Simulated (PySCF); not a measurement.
```xyz
8
charge 0, multiplicity 1
C     0.3448    0.1386   -0.5782
C     0.4669   -1.3436   -0.2708
H    -0.6940    0.4727   -0.5239
H     0.9208    0.7412    0.1281
H     0.7113    0.3692   -1.5814
H     1.5054   -1.6785   -0.3281
H    -0.1113   -1.9460   -0.9756
H     0.1029   -1.5740    0.7333
```

Describe the molecule in this file.

Formula C2H6. This geometry has D3d symmetry. Coordination: 2 C tetrahedral.

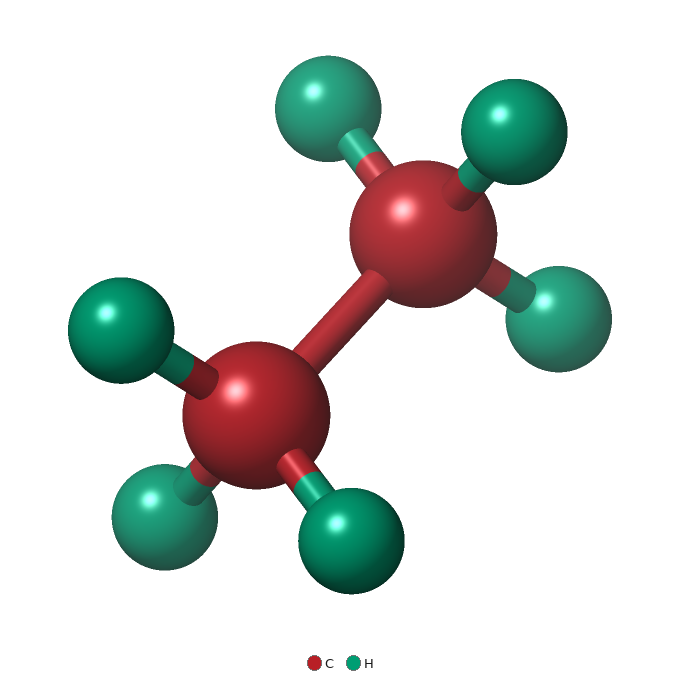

Source: calculation with PySCF.
